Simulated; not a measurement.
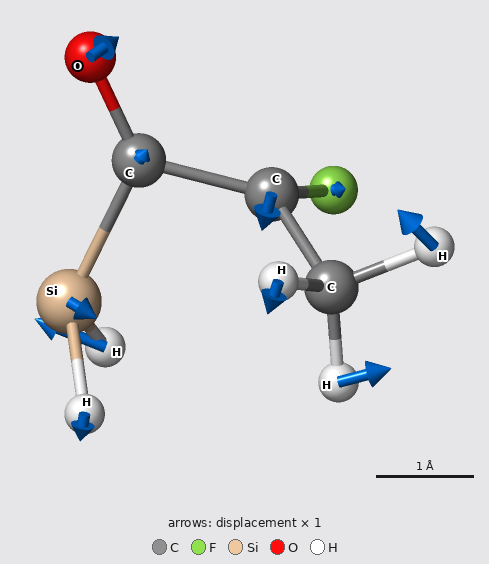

This is a relaxation of C₃H₅FOSi. The starting structure is drawn; blue arrows show the displacements, at their true length. The two geometries are superimposed by the best rigid fit.

A ball-and-stick model, seen at a tilt.

The run was meant to prepare an end point of a later path (inversion) calculation, from a guessed geometry; whether the relaxed structure still is that end point isn't judged here.

These are results of RKS PBE0/6-31G* in the program, not measurements. Settings: no spin polarisation; force threshold 0.015 eV/Å; at most 40 steps.

Question: Which element moves most?

Answer: Hydrogen: up to 0.79 Å, against 0.46 Å for oxygen.

Question: What did the optimiser do to the structure, and how much energy did it gain?

Answer: After 23 accepted moves (25 points after the start) the energy has fallen by 2.099 eV. Largest force component: 6.6 eV/Å at the start, 0.01 eV/Å at the end. The line search rejected the trial steps at points 17, 21 of the run, counted from 0. An H atom moves most after the best rigid fit: 0.79 Å. By element the largest moves are H 0.79 Å, O 0.46 Å, C 0.44 Å, Si 0.35 Å, F 0.15 Å. Some distances before and after: C–Si 2.426 → 1.942 Å, C–Si 3.091 → 2.862 Å, C–Si 1.730 → 1.921 Å, C–C 1.418 → 1.491 Å. Bond angles that change, for instance: C–C–Si 100.3° → 68.0°, C–Si–H 113.0° → 130.9°, Si–C–O 131.2° → 144.9°.

The PBE0/6-31G* relaxation behind this (11 atoms in its input) took 74 s on 2 threads of Intel Xeon Platinum 8488C (Sapphire Rapids), with a peak memory of 0.25 GiB. Command: `dft run input.yaml --threads 2 --pin off --max-ram 3072MiB --backend cpu --events-out ev --progress --plain --runs-dir out`. The host was shared, so the time is rough. The program was a development build.
